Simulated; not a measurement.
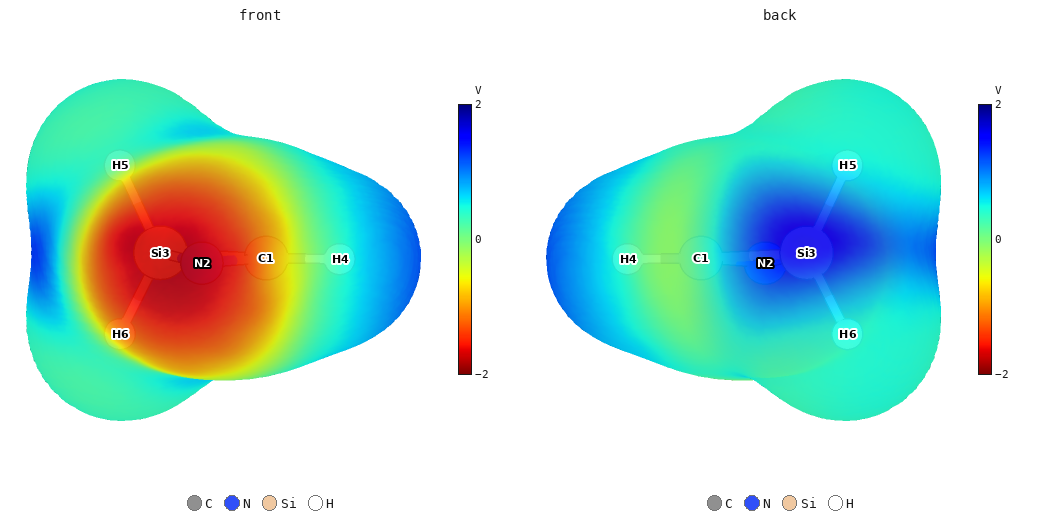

Figure 1: CH₃NSi. The electrostatic potential painted on the density surface at 0.002 e/bohr³, seen from the front and from behind; the colour scale runs from red (negative) to blue (positive).

Method: RKS CAM-B3LYP-D4/cc-pVDZ.

Input file:

```
crystal:
  periodic: [false, false, false]
  atoms:
    - { symbol: C, position_ang: [-0.4118, -0.9813, -0.1186] }
    - { symbol: "N", position_ang: [0.7376, -0.8962, 0.2569] }
    - { symbol: Si, position_ang: [-0.025, 0.742, -0.0281] }
    - { symbol: H, position_ang: [-1.0951, -1.7283, -0.3466] }
    - { symbol: H, position_ang: [0.808, 1.363, -1.1135] }
    - { symbol: H, position_ang: [0.0284, 1.4367, 1.3036] }
basis:
  gaussian: { orbitals: cc-pVDZ }
hamiltonian:
  xc: cam_b3lyp
  dispersion: d4
relax:
  f_tol: 0.02
  max_steps: 50
output:
  orbitals: {}
```

Run with:

```sh
dft run input.yaml --threads 1 --pin off --max-ram 2048MiB --backend cpu --events-out ev --progress --plain --runs-dir out
```

The fields are those of the relaxed geometry.

> Which sites attract a positive test charge, and which a negative one?

A positive charge is drawn to the negative regions and a negative charge to the positive ones. The most negative region (about −1.7 V) lies over N2, the most positive (about +1.5 V) over Si3. N2 is a likely acceptor of a hydrogen bond.

Run time: the CAM-B3LYP-D4/cc-pVDZ relaxation behind this (6 atoms in its input) took 29 s of wall time on one thread of Arm Neoverse N1, with a peak memory of 0.13 GiB. The host was shared, and the program was a development build.
